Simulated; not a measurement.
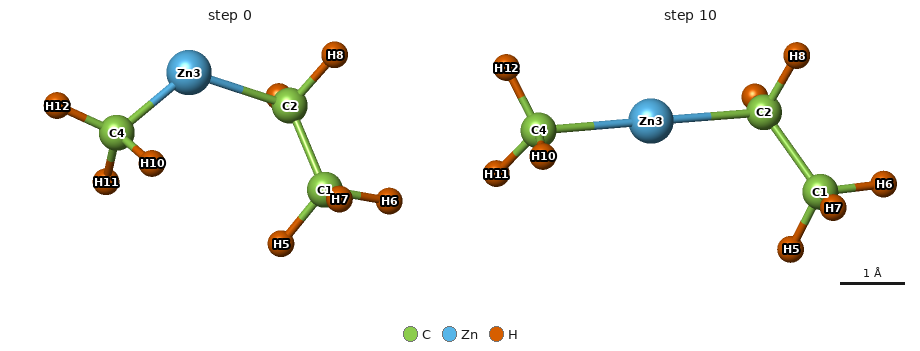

The structure of C₃H₈Zn (coarse preliminary run) before (left) and after (right) a relaxation, at one scale.

The picture is a ball-and-stick view, seen at a tilt.

The start comes from a force field.

Theory: RKS PBE-D4/def2-SVP.

Input
```yaml
crystal:
  periodic: [false, false, false]
  atoms:
    - {symbol: C, position_ang: [-0.898400, 1.224400, 0.287000]}
    - {symbol: C, position_ang: [-0.490600, 0.059200, 1.070200]}
    - {symbol: Zn, position_ang: [0.795300, -1.056300, 0.443500]}
    - {symbol: C, position_ang: [1.294500, -1.206000, -1.072500]}
    - {symbol: H, position_ang: [-1.336700, 0.931100, -0.726700]}
    - {symbol: H, position_ang: [-1.746800, 1.821200, 0.826900]}
    - {symbol: H, position_ang: [-0.062700, 1.957100, 0.115700]}
    - {symbol: H, position_ang: [-0.047900, 0.401700, 2.048500]}
    - {symbol: H, position_ang: [-1.331400, -0.619800, 1.269300]}
    - {symbol: H, position_ang: [1.636000, -0.210500, -1.269400]}
    - {symbol: H, position_ang: [0.281400, -1.372800, -1.633900]}
    - {symbol: H, position_ang: [1.984300, -1.984400, -1.324700]}
basis:
  gaussian: {orbitals: def2-SVP}
hamiltonian: {xc: pbe, dispersion: d4}
relax: {f_tol: 0.03, max_steps: 200}
```

Launched with:
```bash
dft run in.yaml --threads 2 --pin off --events-out ev --progress --plain --max-ram 20480MiB --backend cpu
```

### What changed between the two?

After 9 accepted moves (10 points after the start) the energy has fallen by 2.993 eV. The largest force component goes from 9 to 0.011 eV/Å. The line search rejected the trial step at point 8 of the run, counted from 0. The atom that moves furthest after the best rigid fit is H11 (1.21 Å). Largest moves by element: H 1.21 Å, Zn 0.76 Å, C 0.64 Å. Near-neighbour distances that change, for instance: Zn3–C4 1.603 → 1.950 Å, C2–Zn3 1.814 → 1.961 Å, C1–C2 1.462 → 1.536 Å, C1–H6 1.169 → 1.113 Å. Among the angles between lasting bonds that change: C2–Zn3–C4 127.2° → 179.7°, Zn3–C4–H10 100.7° → 111.3°, Zn3–C4–H12 119.4° → 111.6°.

Time and hardware: a run of the calculation behind this (12 atoms in its input) needed 30 s of wall time on 2 threads of AMD EPYC 7R13. The host was shared, and the program was a development build.
